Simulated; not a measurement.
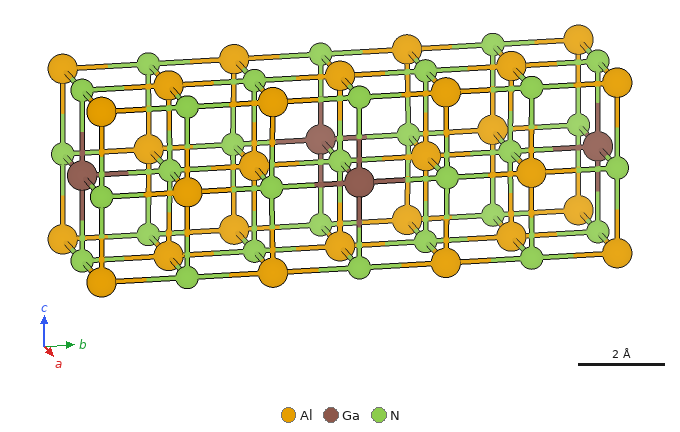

Figure 1. The structure (ball-and-stick view of the cell 2 times as large as that of the calculation, set on its symmetry axes, seen slightly off an axis). Near neighbours in the crystal (not all of them lie inside the picture): Al has 6 N at 2.01 to 2.07 Å; Ga has 6 N at 2.05 to 2.10 Å; N has 5 Al at 2.01 to 2.05 Å and 1 Ga at 2.10 Å; N has 6 Al at 2.05 Å; N has 4 Al at 2.05 to 2.07 Å and 2 Ga at 2.05 Å.

## Single-point calculation of Al5GaN6

The run: single-point calculation of Al5GaN6 (12 atoms in the cell). Method and program: DFT, PBE, dispersion d4, plane waves, PAW, no spin polarisation.

The structure was made by a generator, so it may or may not be a known phase.

Input file:
```yaml
crystal:
  lattice:
    - [2.0532943413, -6.1623081046, 0.0]
    - [2.0532943413, 6.1623081046, 0.0]
    - [0.0, 0.0, 4.1053823299]
  atoms:
    - { symbol: Al, position: [0.3323485033, 0.6676514967, 0.0] }
    - { symbol: Al, position: [0.8333317717, 0.1666682283, 0.5] }
    - { symbol: Al, position: [0.6676514967, 0.3323485033, 0.0] }
    - { symbol: Al, position: [0.1666682283, 0.8333317717, 0.5] }
    - { symbol: Al, position: [0.0, 0.0, 0.0] }
    - { symbol: Ga, position: [0.5, 0.5, 0.5] }
    - { symbol: "N", position: [0.6702904474, 0.3297095526, 0.5] }
    - { symbol: "N", position: [0.1659295136, 0.8340704864, 0.0] }
    - { symbol: "N", position: [0.0, 0.0, 0.5] }
    - { symbol: "N", position: [0.5, 0.5, 0.0] }
    - { symbol: "N", position: [0.3297095526, 0.6702904474, 0.5] }
    - { symbol: "N", position: [0.8340704864, 0.1659295136, 0.0] }
kpoints:
  mp_grid: { grid: [6, 6, 6] }
hamiltonian:
  xc: pbe
  dispersion: d4
scf:
  occupations: { method: gaussian, width: 0.02 }
output:
  forces: true
  eigenvalues: true
  stress: true
accuracy: low
```

Launch command:
```bash
dft run input.yaml --threads 1 --pin off --max-ram 2560MiB --backend cpu --events-out ev --progress --plain --runs-dir out
```

Output:
```
Engine: dft, aarch64-unknown-linux-gnu
Pseudopotentials: kind: paw
Pseudopotential: Al, paw, valence charge 3, recommended cutoff 420 eV (normal), Al.paw
Pseudopotential: Ga, paw, valence charge 13, recommended cutoff 420 eV (normal), Ga.paw
Pseudopotential: N, paw, valence charge 5, recommended cutoff 420 eV (normal), N.paw
Functional definition: PBE
  parameter kappa = 0.804
  parameter beta = 0.06672455060314922
  exchange = pbe_x(kappa = kappa, mu = beta*pi^2/3)
  correlation = pbe_c(beta = beta)
Crystal: 12 atoms, lattice volume = 103.891 Å³
Basis set: ecut = 420 eV, 2007 PW (Γ), exchange–correlation on 90×90×60 points (8 copies of the dense FFT grid, shifted against one another)
Bands: 41, of which v1, the nominal top of the filled ones, is band 29 counted from 1 (28 counted from 0)
Symmetry: 8 space group operations
Space group: Cmmm (ITA 65), of the structure as read, at distance tolerance 4.7e-5 Å
k-points: 52 of 216
Non-local potential: Al, projectors of the file, l = 0: 2, l = 1: 2, l = 2: 1
Non-local potential: Ga, projectors of the file, l = 0: 2, l = 1: 2, l = 2: 3, l = 3: 1
Non-local potential: N, projectors of the file, l = 0: 2, l = 1: 2, l = 2: 1
PAW form: soft (Blöchl's): semilocal exchange-correlation on the pseudo side does not see the compensation charge
PAW one-centre angular grid: Al, 110 points (default); XC on 64 Gauss nodes
PAW one-centre angular grid: Ga, 590 points (default); XC on 64 Gauss nodes
PAW one-centre angular grid: N, 110 points (default); XC on 64 Gauss nodes
Initial density: superposition of atomic densities (neutral atoms: chi_scale 0, normalization atom), corrected by the library's trained network
Initial wavefunctions: pseudopotential atomic-orbital guess
Functional: x = pbe(κ = 0.804, μ = 0.2195149727645171), c = pbe(β = 0.06672455060314922)
SCF iter   1: F=—  HF=-8790.825382 eV  |F-HF|=—  |Δ(HF+E_count)|=         —  Δρ=1.70e-3  dr2=1.71e-3  ethr=1.77e-3  ⟨swp⟩=9.2  Hψ=11177  notcnv=0  defer=53
preconditioner: auto → Resta (q_TF=auto, 2.476 Å⁻¹)  ε∞=4.3  [insulator: Δε(μ)=2.771 eV  Ē_g=15.346 eV  σ=0.020 eV  W_gap=1.00  n_scr=26 (ndim 8)  ℏωp=27.7 eV  f_vac=0.000  D(μ)=0.00/eV (n_scr^D=0)  ε∞_Penn≈4.3]
SCF iter   2: F=—  HF=-8790.825518 eV  |F-HF|=—  |Δ(HF+E_count)|=   1.36e-4  Δρ=9.15e-4  dr2=3.72e-4  ethr=2.95e-6  ⟨swp⟩=2.4  Hψ=4326  notcnv=0  defer=213
SCF iter   3: F=—  HF=-8790.825783 eV  |F-HF|=—  |Δ(HF+E_count)|=   2.65e-4  Δρ=3.12e-4  dr2=8.22e-5  ethr=6.42e-7  ⟨swp⟩=2.0  Hψ=2863  notcnv=0  defer=81
automatic band count: iteration 3 solves 38 bands in place of 41: the levels show a gap, and the empty bands left out lie too high to hold charge; the band table lists the bands solved (type scf.n_extra_bands for more)
SCF iter   4: F=—  HF=-8790.827320 eV  |F-HF|=—  |Δ(HF+E_count)|=   1.54e-3  Δρ=4.90e-5  dr2=1.63e-6  ethr=1.42e-7  ⟨swp⟩=2.2  Hψ=2842  notcnv=0  defer=81
SCF iter   5: F=—  HF=-8790.827321 eV  |F-HF|=—  |Δ(HF+E_count)|=   2.15e-7  Δρ=1.35e-5  dr2=1.49e-7  ethr=2.80e-9  ⟨swp⟩=2.4  Hψ=3264  notcnv=0  defer=81
SCF iter   6: F=-8790.827321 eV  HF=-8790.827321 eV  |F-HF|=4.11e-8  |Δ(HF+E_count)|=   2.40e-8  Δρ=6.33e-6  dr2=3.42e-8  ethr=1.72e-10  ⟨swp⟩=11.6  Hψ=8647  notcnv=0
SCF 1 converged in 6 iterations: F = -8790.827321 eV  dr2 = 3.42e-8
  greatest PAW one-centre occupation: 0.997 electrons in one spin orbital (limit 2), on the Ga atom at site 5 (counted from 0), in its partial waves of l = 2
```

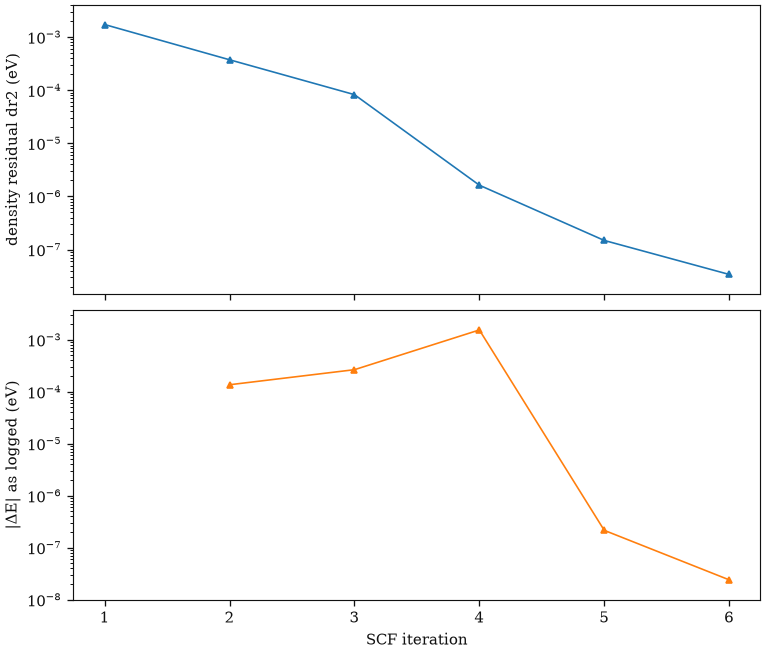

Figure 2. Convergence of the self-consistent field: density residual dr2 and size of the energy change against the SCF iteration. The residual falls at every step.

```
SCF converged after 6 iterations
Free energy (F): -8790.827321 eV
Harris-Foulkes:  -8790.827321 eV  (|F-HF|=4.11e-8)
Internal energy: -8790.827321 eV  (E = F + TS)
E sigma→0 (E₀):  -8790.827321 eV
Fermi energy:    12.635999 eV
--- Per-component energies (eV) ---
  E_band       = 215.477865
  E_kinetic    = 1056.024148
  E_local      = -3194.484638  (includes V_loc(G=0)·N_el)
  E_nonlocal   = 747.885626
  E_hartree    = 1422.677206
  E_xc         = -642.570271
  E_vxc        = -681.185527  (∫ρ·V_xc dr)
  E_paw        = -5097.477194  (= ΣΔE_a)
  E_vpaw       = -558.119173  (= ΣTr[D̂ρ^β])
  E_aug_tail   = 0.000440  (compensation charges beyond the density's cutoff)
  E_ewald      = -3078.357369
  E_disp       = -4.525271  (pairwise vdW)
  E_smearing   = -0.000000  (= −TS)
  E_closure    = -0.000000  (closes the sum)
  Σ components = -8790.827321   (vs F -8790.827321, Δ=0.00e0)
--- Forces (eV/Å), atoms counted from 1 ---
  atom   1  Al     0.00000000     0.00658171     0.00000000
  atom   2  Al     0.00000000     0.00671721     0.00000000
  atom   3  Al     0.00000000    -0.00658171     0.00000000
  atom   4  Al     0.00000000    -0.00671721     0.00000000
  atom   5  Al    -0.00000000     0.00000000     0.00000000
  atom   6  Ga     0.00000000     0.00000000     0.00000000
  atom   7  N      0.00000000     0.00722544     0.00000000
  atom   8  N      0.00000000     0.00261130     0.00000000
  atom   9  N      0.00000000     0.00000000     0.00000000
  atom  10  N     -0.00000000     0.00000000     0.00000000
  atom  11  N      0.00000000    -0.00722544     0.00000000
  atom  12  N      0.00000000    -0.00261130     0.00000000
  max |Σ_I F_I| component: 4.34e-19 eV/Å
--- Stress (GPa, compression-positive) ---
       -6.695937       0.000000       0.000000
        0.000000      -6.686746       0.000000
        0.000000       0.000000      -6.697594
  P = ⅓ Tr σ = -6.6934 GPa (-66.934 kbar)
--- Band table (eV; the first three rows and the last of 52) ---
  k-point 0: bands = ["-6.0352", "-4.0590", "-3.7382", "-3.3117", "-2.5204", "-2.5171", "-2.4950", "-2.4712", "-1.8260", "-1.4205", "-0.3756", "4.0854", "4.7776", "4.9267", "5.8395", "6.1580", "6.7139", "7.0510", "7.4935", "7.6355", "8.4671", "8.4855", "8.9777", "9.0034", "9.0806", "9.0845", "11.1771", "11.1794", "11.1846", "14.2245", "15.9180", "16.5919", "16.9916", "17.0330", "17.5063", "17.5144", "17.7769", "18.3206"]
  k-point 1: bands = ["-5.8507", "-3.9642", "-3.7115", "-3.2015", "-2.5847", "-2.5202", "-2.5197", "-2.5040", "-1.8803", "-1.6602", "-0.6759", "4.6751", "4.9768", "5.1071", "5.6854", "5.7583", "5.9203", "6.1375", "8.4578", "8.5958", "8.5961", "8.6219", "8.6391", "8.7156", "9.0734", "9.0985", "10.4922", "10.9416", "10.9451", "14.7137", "16.4131", "17.1237", "17.2100", "17.4353", "17.4548", "17.6136", "18.2827", "18.9638"]
  k-point 2: bands = ["-5.3215", "-3.8665", "-3.7308", "-2.9191", "-2.8497", "-2.5218", "-2.5185", "-2.5148", "-2.0977", "-2.0661", "-1.1367", "5.0459", "5.2139", "5.3690", "5.5495", "5.5500", "5.6387", "6.0235", "7.5385", "7.5543", "9.0355", "9.0469", "9.0525", "9.1844", "9.2443", "9.3795", "9.6791", "10.3569", "10.3577", "16.0085", "17.2304", "17.6230", "17.8708", "18.1088", "18.6380", "19.0093", "20.0261", "20.4012"]
  k-point 51: bands = ["-4.2858", "-3.8532", "-3.8414", "-3.8072", "-3.3105", "-2.5307", "-2.5168", "-2.5164", "-2.4801", "-1.8221", "-0.7480", "5.6597", "5.6602", "5.7919", "5.8629", "5.8853", "6.1445", "6.2351", "6.3855", "7.2456", "7.4194", "7.9802", "8.2649", "8.4163", "8.5718", "10.1796", "10.2233", "10.2286", "10.8568", "17.8202", "18.8027", "19.4997", "19.5782", "19.6241", "19.8131", "20.4976", "20.5078", "20.5447"]
```

Results in brief:

```csv
quantity,value
outcome,converged
space group (tolerance 0.01 Å),Cmmm (65)
electrons treated,58
free energy,−8790.8273 eV
Fermi energy,12.636 eV
gap on the k-point mesh,2.78 eV
pressure,−6.69 GPa
largest force (length of the vector),0.007 eV/Å
hardware,"1 thread of Arm Neoverse V1, 24 GiB of memory available, shared host"
wall time,17 s
peak memory,0.46 GiB
```

Remarks:

Settings chosen away from the usual ones: accuracy set to low; hamiltonian.dispersion set to d4; basis.ecutwfc removed. These settings are looser than, or depart from, a standard set-up, so the numbers are not reference values for this system. The input asks for low accuracy.
